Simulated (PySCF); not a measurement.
# Run report: Ar⁶⁺, atomic calculation

Ar⁶⁺, configuration 1s2 2s2 2p6 3s2, multiplicity 1. Computed at this level: unrestricted r2SCAN, even-tempered 17s12p5d5f, non-relativistic, point nucleus (PySCF).

### The input
```python
from pyscf import gto, scf, dft, mp, cc
mol = gto.M(atom="Ar 0 0 0", charge=6, spin=0, symmetry="D2h",
            basis=gto.etbs([(0, 17, 0.25, 2.5), (1, 12, 0.33, 2.5), (2, 5, 1.6, 2.7), (3, 5, 2.3, 2.7)]))
mf = dft.UKS(mol, xc="R2SCAN")
mf.irrep_nelec = {'Ag': (3, 3), 'B1u': (1, 1), 'B2u': (1, 1), 'B3u': (1, 1)}
mf.kernel()
```

The script is an equivalent of what the driver set up; the driver started from orbitals of its own, so the log can be shorter than this script's would be, and it computed the properties (radii, ⟨L²⟩, response) afterwards. It held the occupations shell by shell, which the script's counts by irreducible representation don't always enforce.

Hardware: 1 CPU thread, shared host.

### Output (extracts)
```
damping factor = 0
level_shift factor = 0
DIIS = <class 'pyscf.scf.diis.CDIIS'>
diis_start_cycle = 1
diis_space = 10
diis_damp = 0
SCF conv_tol = 1e-09
SCF conv_tol_grad = None
number electrons alpha = 6  beta = 6
XC functionals = R2SCAN
    J. W. Furness, A. D. Kaplan, J. Ning, J. P. Perdew, and J. Sun.,  J. Phys. Chem. Lett. 11, 8208-8215 (2020)
    J. W. Furness, A. D. Kaplan, J. Ning, J. P. Perdew, and J. Sun.,  J. Phys. Chem. Lett. 11, 9248-9248 (2020)
    J. W. Furness, A. D. Kaplan, J. Ning, J. P. Perdew, and J. Sun.,  J. Phys. Chem. Lett. 11, 8208-8215 (2020)
    J. W. Furness, A. D. Kaplan, J. Ning, J. P. Perdew, and J. Sun.,  J. Phys. Chem. Lett. 11, 9248-9248 (2020)
cycle= 1 E= -516.13022124535  delta_E= -0.00395  |g|= 0.00828  |ddm|= 0.0976
cycle= 2 E= -516.130224472933  delta_E= -3.23e-06  |g|= 0.00139  |ddm|= 0.00687
cycle= 3 E= -516.130224569165  delta_E= -9.62e-08  |g|= 0.000333  |ddm|= 0.000847
cycle= 4 E= -516.130224573825  delta_E= -4.66e-09  |g|= 7.5e-06  |ddm|= 9.62e-05
cycle= 5 E= -516.130224573841  delta_E= -1.58e-11  |g|= 5.29e-07  |ddm|= 2.44e-05
converged SCF energy = -516.130224573841  <S^2> = -2.6645353e-15  2S+1 = 1
```

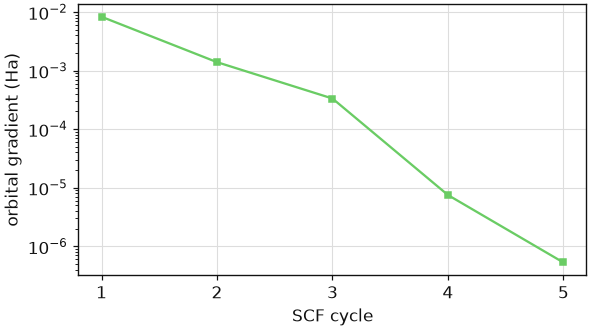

*Convergence: orbital gradient against the SCF cycle.*

The residual falls at every step. It goes from 0.0083 to 5.3×10⁻⁷ in 5 steps.

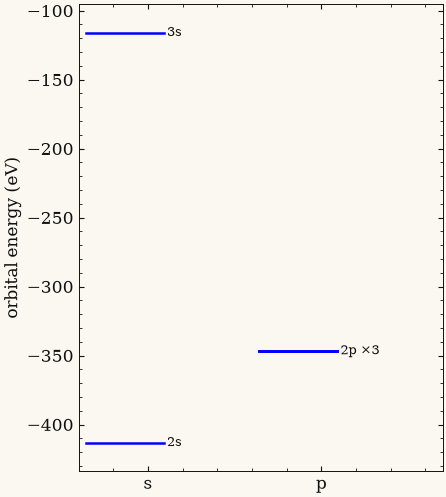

*Orbital energies of the mean field, from the top down to −413.1 eV, by angular momentum; ×n counts the orbitals under one label.*

The highest filled orbital is 3s at −115.9 eV, the lowest empty one p at −98.5 eV.

### Results in brief

- outcome: converged
- total energy: −516.130225 hartree
- kinetic energy: 515.684278 hartree
- SCF iterations: 5
- CPU time: 1.1 s (integrals apart)
